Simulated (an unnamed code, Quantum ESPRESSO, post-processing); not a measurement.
# honeycomb ZnO, 1 layer: response to a perpendicular field, part 5 of 5

Wanted: polarisability and gap of honeycomb ZnO, 1 layer against a perpendicular field.

Quantum ESPRESSO 7.5; plane-wave DFT, PBE, GBRV ultrasoft pseudopotentials; geometry and cross-check by the unnamed code with PAW datasets.

So far. Step 13 (Band structure: field 0.4 V/Å): Along this path the valence top lies at Γ and the conduction bottom at Γ. Step 14 (Density by pp.x): The density integrates to 26.000 electrons, as the 26 of the input ask.

### Step 16. Charge moved by a field of 0.2 V/Å

Numbers from this step:

| Item | Value |
| --- | --- |
| largest charge moved across a plane | 9.98e-4 e/Å² |
| dipole step | -0.4444 eV |

Table of planar mean by z:

```csv
z (Å),planar mean (e/Å³)
2,1.4e-8
3,1.1e-7
4,1.1e-6
5,1.0e-5
6,8.2e-5
7,4.8e-4
8,4.2e-4
9,-4.5e-4
10,-4.7e-4
11,-7.5e-5
12,-8.5e-6
13,-7.8e-7
14,-6.8e-8
```

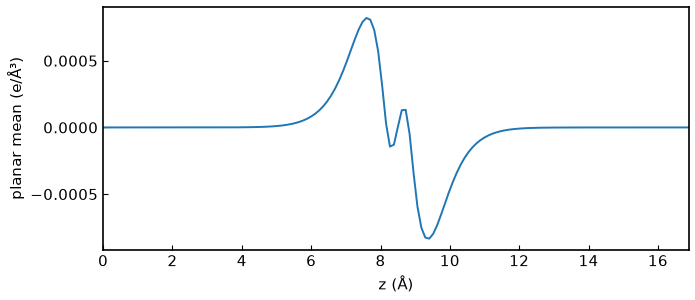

Planar mean against z.

Running integral, electrons below z against z:

```csv
z (Å),"running integral, electrons below z (e/Å²)"
3,5.6e-8
4,5.4e-7
5,5.2e-6
6,4.5e-5
7,3.0e-4
8,9.8e-4
9,9.2e-4
10,2.3e-4
11,3.1e-5
12,3.1e-6
13,2.8e-7
14,2.3e-8
```

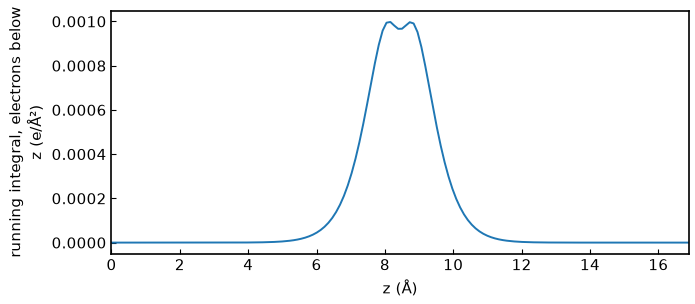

Running integral, electrons below z, plotted against z.

### Step 17. Polarisability from the dipole between 0 and 0.1 V/A

Read from the output:

```
change of slope in the vacuum : 0.10000 eV/Å
polarisability a cell         : 1.643 Å³
sheet polarisability 4πα/A    : 2.219 Å
```

The change of the potential energy, second field less first by z:

```csv
z (Å),"change of the potential energy, second field less first (eV)"
0,-0.369
1,-0.639
2,-0.539
3,-0.439
4,-0.339
5,-0.239
6,-0.140
7,-0.0512
8,-0.00572
9,0.00574
10,0.0518
11,0.141
12,0.240
13,0.340
14,0.440
15,0.540
16,0.640
```

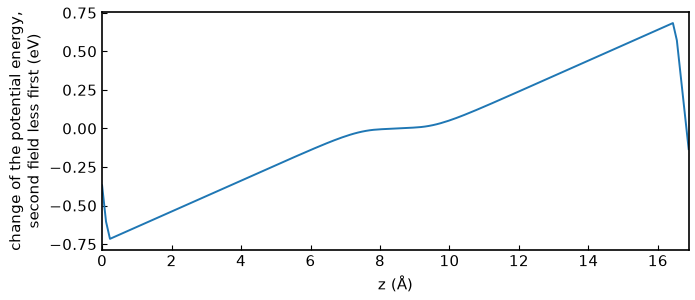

Change of the potential energy, second field less first against z.

### Step 18. Dipole against field

Dipole along the normal, dipole moment against applied field:

```csv
applied field (V/Å),"dipole along the normal, dipole moment (e·Å)"
0.000,0
0.100,0.0114
0.200,0.0229
0.400,0.0458
```

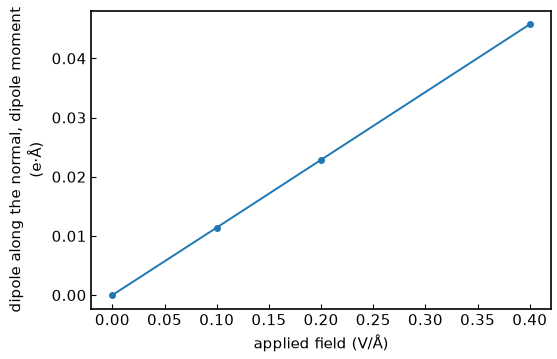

Dipole along the normal, dipole moment against applied field.

### Step 19. The same in the unnamed code: field 0.1 V/Å

As a check, the same structure is run in the unnamed code.

Level of this step: plane-wave DFT, PBE, unnamed-code PAW (unnamed code).

input.yaml

```yaml
crystal:
  lattice:
    - [3.2776561345, 0.0, 0.0]
    - [-1.6388280673, 2.8385334774, 0.0]
    - [0.0, 0.0, 17.0]
  atoms:
    - { symbol: O, position: [0.6666666667, 0.3333333333, 0.4999999587] }
    - { symbol: Zn, position: [0.3333333333, 0.6666666667, 0.5000000413] }
kpoints:
  mp_grid: { grid: [12, 12, 1] }
hamiltonian:
  xc: pbe
scf:
  occupations: { method: fermi_dirac, width: 0.054 }
  convergence: { dr2_threshold: 1.0e-09 }
efield:
  axis: 3
  dipole_correction: true
  ramp_position: 0.97
  ramp_width: 0.04
  amplitude: 0.1
output:
  write_potential: true
  write_density: true
  volumetric_format: npy
```

Started as:

```sh
> dft run input.yaml --threads 4 --pin off --max-ram 8192MiB --backend cpu --events-out ev --progress --plain --runs-dir out
```

Numbers of over 12 decimals in the logs are rounded to 6 here.

Log:

```text
[...]
Crystal: 2 atoms, lattice volume = 158.164 Å³
Basis set: ecut = 420 eV, 3165 PW (Γ)
Bands: 13, of which v1, the nominal top of the filled ones, is band 9 counted from 1 (8 counted from 0)
Symmetry: 6 space group operations
k-points: 19 of 144 (time reversal used)
[...]
SCF iter   1: F=—  HF=-3888.512993 eV  |F-HF|=—  |Δ(HF+E_count)|=         —  Δρ=6.34e-2  dr2=7.44e0  ethr=3.10e-3  p=0.013 e·Å  D=1.44e-2 V/Å  ΔV_dip=-0.25 eV  dr2_dipole=2.50e-5  V_vac-E_F(+/−)=7.16/5.85 eV  ⟨swp⟩=6.2  Hψ=1542  notcnv=0
[...]
SCF iter  11: F=-3886.404379 eV  HF=-3886.404379 eV  |F-HF|=4.55e-13  |Δ(HF+E_count)|=  7.26e-10  Δρ=9.18e-8  dr2=7.88e-12  ethr=4.63e-12  p=0.011 e·Å  D=1.31e-2 V/Å  ΔV_dip=-0.22 eV  dr2_dipole=7.03e-15  V_vac-E_F(+/−)=4.95/3.62 eV  ⟨swp⟩=1.0  Hψ=739  notcnv=0
SCF 1 converged in 11 iterations: F = -3886.404379 eV  dr2 = 7.88e-12
[...]
SCF converged after 11 iterations
Free energy (F): -3886.404379 eV
[...]
Internal energy: -3886.404379 eV  (E = F + TS)
E sigma→0 (E₀):  -3886.404379 eV
Fermi energy:    -2.460069 eV
Dipole field:    D = 0.013083 V/Å  (p = 0.011436 e·Å, saw-weighted, corrected)
Work function:   not extracted (applied field tilts the vacuum); planar V_es + V_field profile in the machine report
[...]
--- Band table (eV; the first three rows and the last of 19) ---
  k-point 0: bands = [... 5 lower, -8.0813, -5.8579, -3.3142, -3.3142, -1.6589, 1.0868, 1.6922, 2.6186]
  k-point 1: bands = [... 5 lower, -8.0840, -5.7407, -3.7140, -3.4333, -1.2637, 1.1805, 1.8180, 2.7637]
  k-point 2: bands = [... 5 lower, -8.0832, -5.4351, -4.4889, -3.7585, -0.4939, 1.4442, 2.1965, 3.1902]
  k-point 18: bands = [... 5 lower, -7.4347, -7.0574, -6.9767, -4.0531, 3.4953, 3.9673, 5.6205, 6.2928]
```

Run time: 1.6 s. Hardware: 4 threads of Intel Xeon Platinum 8375C at 2.90GHz (Ice Lake), shared host; peak memory 0.43 GiB; 5.5 s of CPU time.

This step gave:

| Property | Result |
| --- | --- |
| free energy | -3886.4044 eV |
| Fermi energy | -2.460 eV |
| gap by band count | 1.655 eV |
| dipole along the normal | 0.01144 e·Å |

At 0.1 V/Å the unnamed code's dipole is 0.0114 e Å against 0.0114 from pw.x.

### Step 20. The same in the unnamed code: field -0.1 V/Å

input.yaml, as its differences from the input of step 19:

```diff
@@ -20,3 +20,3 @@
   ramp_width: 0.04
-  amplitude: 0.1
+  amplitude: -0.1
 output:
```

Log:

```text
[...]
Crystal: 2 atoms, lattice volume = 158.164 Å³
Basis set: ecut = 420 eV, 3165 PW (Γ)
Bands: 13, of which v1, the nominal top of the filled ones, is band 9 counted from 1 (8 counted from 0)
Symmetry: 6 space group operations
k-points: 19 of 144 (time reversal used)
[...]
--- Band table (eV; the first three rows and the last of 19) ---
  k-point 0: bands = [... 5 lower, -8.1109, -5.8875, -3.3437, -3.3437, -1.6884, 1.0593, 1.7008, 2.6386]
  k-point 1: bands = [... 5 lower, -8.1136, -5.7703, -3.7435, -3.4628, -1.2932, 1.1526, 1.8276, 2.7821]
  k-point 2: bands = [... 5 lower, -8.1127, -5.4646, -4.5184, -3.7880, -0.5234, 1.4154, 2.2078, 3.2030]
  k-point 18: bands = [... 5 lower, -7.4643, -7.0869, -7.0063, -4.0827, 3.4658, 3.9378, 5.5910, 6.2633]
[key lines of the parts left out:]
SCF converged after 11 iterations
Free energy (F): -3886.404379 eV
Fermi energy:    -2.489620 eV
Dipole field:    D = -0.013087 V/Å  (p = -0.011439 e·Å, saw-weighted, corrected)
```

The job ended after 1.4 s (4 threads; peak memory 0.44 GiB).

Numbers from this step:

| Quantity | Value |
| --- | --- |
| Fermi energy | -2.490 eV |
| dipole along the normal | -0.01144 e·Å |

### Step 21. Dipole against field, the unnamed code

The dipole along the normal, dipole moment by applied field:

```csv
applied field (V/Å),"dipole along the normal, dipole moment (e·Å)"
-0.1000,-0.0114
0.0000,-2.0e-6
0.1000,0.0114
```

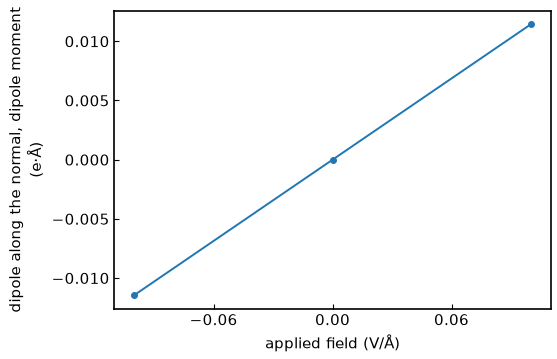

Dipole along the normal, dipole moment, plotted against applied field.

### Step 22. Self-consistent run, with eopreg = 0.01

A sensitivity test on the input.

Level of this step: plane-wave DFT, PBE, GBRV ultrasoft pseudopotentials (Quantum ESPRESSO 7.5).

f1.w0.in

```
&control
  prefix = 'f1.w0'
  outdir = './out'
  pseudo_dir = './pseudo'
  calculation = 'scf'
  tprnfor = .true.
  tefield = .true.
  dipfield = .true.
/
&system
  ibrav = 0
  nat = 2
  ntyp = 2
  ecutwfc = 40
  ecutrho = 200
  occupations = 'smearing'
  smearing = 'fd'
  degauss = 0.004
  edir = 3
  emaxpos = 0.97
  eopreg = 0.01
  eamp = 0.00194469
/
&electrons
  conv_thr = 1e-09
  mixing_beta = 0.4
  electron_maxstep = 120
  mixing_mode = 'plain'
/
ATOMIC_SPECIES
  O   15.9990  o_pbe_v1.2.uspp.F.UPF
  Zn  65.3800  zn_pbe_v1.uspp.F.UPF
CELL_PARAMETERS angstrom
  3.27765613452329 -0.00000000000000 0.00000000000000
  -1.63882806726165 2.83853347736708 0.00000000000000
  0.00000000000000 0.00000000000000 17.00000000000000
ATOMIC_POSITIONS crystal
  O   0.666666666667 0.333333333333 0.499999958694
  Zn  0.333333333333 0.666666666667 0.500000041306
K_POINTS automatic
  12 12 1 0 0 0
```

Started as:

```sh
> OMP_NUM_THREADS=1 mpirun -n 4 pw.x -nk 4 -in f1.w0.in > f1.w0.out
```

Log:

```text
[banner, memory and clock lines left out]
Program PWSCF v.7.5 starts
[citation notice left out]

[...]
bravais-lattice index     =            0
     lattice parameter (alat)  =       6.1939  a.u.
     unit-cell volume          =    1067.3404 (a.u.)^3
     number of atoms/cell      =            2
     number of atomic types    =            2
     number of electrons       =        26.00
     number of Kohn-Sham states=           17
     kinetic-energy cutoff     =      40.0000  Ry
     charge density cutoff     =     200.0000  Ry
     scf convergence threshold =      1.0E-09
     mixing beta               =       0.4000
     number of iterations used =            8  plain     mixing
     Exchange-correlation= SLA  PW   PBE  PBE
                           (   1   4   3   4   0   0   0)

[...]
PseudoPot. # 1 for O  read from file:
     ./pseudo/o_pbe_v1.2.uspp.F.UPF
     Pseudo is Ultrasoft + core correction, Zval =  6.0
     Generated by new atomic code, or converted to UPF format
     Using radial grid of  737 points,  5 beta functions with:
                l(1) =   0
                l(2) =   0
                l(3) =   1
                l(4) =   1
                l(5) =   2
     Q(r) pseudized with  8 coefficients,  rinner =    0.900   0.900   0.900
                                                       0.900   0.900

     PseudoPot. # 2 for Zn read from file:
     ./pseudo/zn_pbe_v1.uspp.F.UPF
     Pseudo is Ultrasoft, Zval = 20.0
     Generated by new atomic code, or converted to UPF format
     Using radial grid of  943 points,  6 beta functions with:
                l(1) =   0
                l(2) =   0
                l(3) =   1
                l(4) =   1
                l(5) =   2
                l(6) =   2
     Q(r) pseudized with  8 coefficients,  rinner =    1.100   1.100   1.100
                                                       1.100   1.100

     atomic species   valence    mass     pseudopotential
     O                 6.00    15.99900     O ( 1.00)
     Zn               20.00    65.38000     Zn( 1.00)

     No symmetry found

[...]
number of k points=    74  Fermi-Dirac smearing, width (Ry)=  0.0040
[...]
Dense  grid:    50821 G-vectors     FFT dimensions: (  27,  27, 150)

     Smooth grid:    36573 G-vectors     FFT dimensions: (  25,  25, 135)

     Initial potential from superposition of free atoms

     starting charge      25.9999, renormalised to      26.0000

     negative rho (up, down):  5.516E-04 0.000E+00

     Adding external electric field

     Computed dipole along edir(3) :
        Dipole                0.0000 Ry au,          0.0000 Debye
        Dipole field          0.0000 Ry au,

        E field amplitude [Ha a.u.]:  1.9447E-03
        Potential amp.        0.1237 Ry
        Total length         31.8041 bohr

     Starting wfcs are   17 randomized atomic wfcs

     Self-consistent Calculation

     iteration #  1     ecut=    40.00 Ry     beta= 0.40
     Davidson diagonalization with overlap
     ethr =  1.00E-02,  avg # of iterations =  7.5

     negative rho (up, down):  4.824E-04 0.000E+00

     Adding external electric field

     Computed dipole along edir(3) :
        Dipole                0.0135 Ry au,          0.0342 Debye
        Dipole field          0.0002 Ry au,

        E field amplitude [Ha a.u.]:  1.9447E-03
        Potential amp.        0.1136 Ry
        Total length         31.8041 bohr

     total energy              =    -493.72314872 Ry
     estimated scf accuracy    <       0.57118379 Ry

     iteration #  2     ecut=    40.00 Ry     beta= 0.40
[...]
negative rho (up, down):  4.628E-04 0.000E+00

[...]
Dipole                0.0210 Ry au,          0.0535 Debye
[...]
E field amplitude [Ha a.u.]:  1.9447E-03
[...]
total energy              =    -493.87142243 Ry
     estimated scf accuracy    <       0.08554948 Ry

     iteration #  3     ecut=    40.00 Ry     beta= 0.40
[...]
negative rho (up, down):  5.236E-04 0.000E+00

[...]
Dipole                0.0201 Ry au,          0.0512 Debye
[...]
E field amplitude [Ha a.u.]:  1.9447E-03
[...]
total energy              =    -493.88239144 Ry
     estimated scf accuracy    <       0.00636775 Ry

     iteration #  4     ecut=    40.00 Ry     beta= 0.40
[...]
negative rho (up, down):  5.368E-04 0.000E+00

[...]
Dipole                0.0213 Ry au,          0.0541 Debye
[...]
E field amplitude [Ha a.u.]:  1.9447E-03
[...]
total energy              =    -493.88274913 Ry
     estimated scf accuracy    <       0.00023344 Ry

     iteration #  5     ecut=    40.00 Ry     beta= 0.40
[...]
negative rho (up, down):  5.219E-04 0.000E+00

[...]
Dipole                0.0215 Ry au,          0.0547 Debye
[...]
E field amplitude [Ha a.u.]:  1.9447E-03
[...]
total energy              =    -493.88277674 Ry
     estimated scf accuracy    <       0.00001919 Ry

     iteration #  6     ecut=    40.00 Ry     beta= 0.40
[...]
negative rho (up, down):  5.221E-04 0.000E+00

[...]
Dipole                0.0216 Ry au,          0.0548 Debye
[...]
E field amplitude [Ha a.u.]:  1.9447E-03
[...]
total energy              =    -493.88278118 Ry
     estimated scf accuracy    <       0.00000392 Ry

     iteration #  7     ecut=    40.00 Ry     beta= 0.40
[...]
negative rho (up, down):  5.221E-04 0.000E+00

[...]
Dipole                0.0216 Ry au,          0.0549 Debye
[...]
E field amplitude [Ha a.u.]:  1.9447E-03
[...]
total energy              =    -493.88278154 Ry
     estimated scf accuracy    <       0.00000043 Ry

     iteration #  8     ecut=    40.00 Ry     beta= 0.40
[...]
negative rho (up, down):  5.229E-04 0.000E+00

[...]
Dipole                0.0216 Ry au,          0.0549 Debye
[...]
E field amplitude [Ha a.u.]:  1.9447E-03
[...]
total energy              =    -493.88278154 Ry
     estimated scf accuracy    <       0.00000007 Ry

     iteration #  9     ecut=    40.00 Ry     beta= 0.40
[...]
negative rho (up, down):  5.234E-04 0.000E+00

[...]
Dipole                0.0216 Ry au,          0.0549 Debye
[...]
E field amplitude [Ha a.u.]:  1.9447E-03
[...]
total energy              =    -493.88278156 Ry
     estimated scf accuracy    <       0.00000003 Ry

     iteration # 10     ecut=    40.00 Ry     beta= 0.40
[...]
negative rho (up, down):  5.237E-04 0.000E+00

[...]
Dipole                0.0216 Ry au,          0.0549 Debye
[...]
E field amplitude [Ha a.u.]:  1.9447E-03
[...]
total energy              =    -493.88278156 Ry
     estimated scf accuracy    <          1.0E-09 Ry

     iteration # 11     ecut=    40.00 Ry     beta= 0.40
[...]
negative rho (up, down):  5.245E-04 0.000E+00

[...]
Dipole                0.0216 Ry au,          0.0549 Debye
[...]
E field amplitude [Ha a.u.]:  1.9447E-03
[...]
End of self-consistent calculation

          k = 0.0000 0.0000 0.0000 (  4613 PWs)   bands (ev):

  -126.8517 -81.1897 -80.9652 -80.9652 -20.5179  -9.2474  -9.2474  -7.8236
    -7.8126  -7.8126  -5.6039  -3.0774  -3.0774  -1.3844   1.2357   1.6274
     2.6643

          k = 0.0000 0.0962 0.0000 (  4565 PWs)   bands (ev):

  -126.8517 -81.1897 -80.9654 -80.9653 -20.4862  -9.2597  -9.2009  -7.8659
    -7.8153  -7.8153  -5.4862  -3.4756  -3.1967  -0.9923   1.3423   1.7419
     2.8112

[...]
the Fermi energy is    -2.2046 ev

!    total energy              =    -493.88278157 Ry
     estimated scf accuracy    <          3.7E-11 Ry
     smearing contrib. (-TS)   =      -0.00000000 Ry
     internal energy E=F+TS    =    -493.88278157 Ry

     The total energy is F=E-TS. E is the sum of the following terms:
     one-electron contribution =   -1543.69194862 Ry
     hartree contribution      =     771.19459507 Ry
     xc contribution           =     -49.52692261 Ry
     ewald contribution        =     328.14157307 Ry
     electric field correction =      -0.00007847 Ry

     convergence has been achieved in  11 iterations

     negative rho (up, down):  5.245E-04 0.000E+00

     Forces acting on atoms (cartesian axes, Ry/au):

     atom    1 type  1   force =     0.00000002    0.00000005   -0.00124921
     atom    2 type  2   force =    -0.00000002   -0.00000005    0.00124921

     Total force =     0.001767     Total SCF correction =     0.000009

[...]
```

Beside the run it was changed from:

```csv
quantity,this run,unchanged run,difference
dipole along the normal (e·Å),0.01143,0.01141,2.1e-5
free energy (eV),-6719.618,-6719.618,0
SCF iterations,11,7,
```

The free energy moves by +0 meV an atom.

This run starts from superposed atoms, the unchanged one from a saved density, so their iteration counts don't compare.

The physical values in this table move by up to 0.18 %.

### Step 23. The arithmetic

α = Δp/E = (0.01141 − (0.00000)) e Å / 0.1 V/Å = 0.1141 e Å²/V; times e/(4πε₀) = 14.40 V Å this is 1.643 Å³. With A = 9.304 Å², 4πα/A = 2.219 Å.

### Step 24. Results

```yaml
polarisability_along_the_normal_a_cell: 1.64 Å³
sheet_polarisability_4pi_alpha_a: 2.22 Å
dipole_without_a_field: 0 e·Å
kohn_sham_ionisation_potential_upper_face: 5.21 eV
gap_along_the_path_at_0_v_a: 1.69 eV
gap_along_the_path_at_0p2_v_a: 1.69 eV
gap_along_the_path_at_0p4_v_a: 1.67 eV
```

The sheet answers a field with a polarisability of 1.64 Å³ a cell, or 4πα/A = 2.22 Å (PBE, GBRV ultrasoft). In pw.x the dipole follows the field linearly over the range tried. A perfect conductor 2.22 Å thick would screen alike; the outer atoms lie 0.00 Å apart. At 0.1 V/Å the sheet takes 0.222 eV off the potential drop. At 0.2 V/Å the gap along the path is unchanged within 0.01 eV. Quantum ESPRESSO and the unnamed code give 1.643 and 1.647 Å³ for the polarisability (pw.x from 0 and 0.1 V/Å, the unnamed code from ±0.1 V/Å), which agree. The ions stay at their zero-field places, so this is the electrons' response alone. Semilocal gaps are too small, and in strong fields empty levels can belong to the vacuum.

[Logs are printed without paths, hosts, clocks, repeated set-up lines and the standing remarks that a program may print on its own settings, such as how far it seeks lower states.]

[Hosts, paths, dates, database ids (printed as entryN), source tags and the programs' standing remarks are cut or masked in the printed files.]

[Maps of the electrostatic potential energy from the unnamed code leave out the sawtooth potential of an applied field or a dipole correction, so their vacuum need not be flat; planar profiles and work functions include it.]
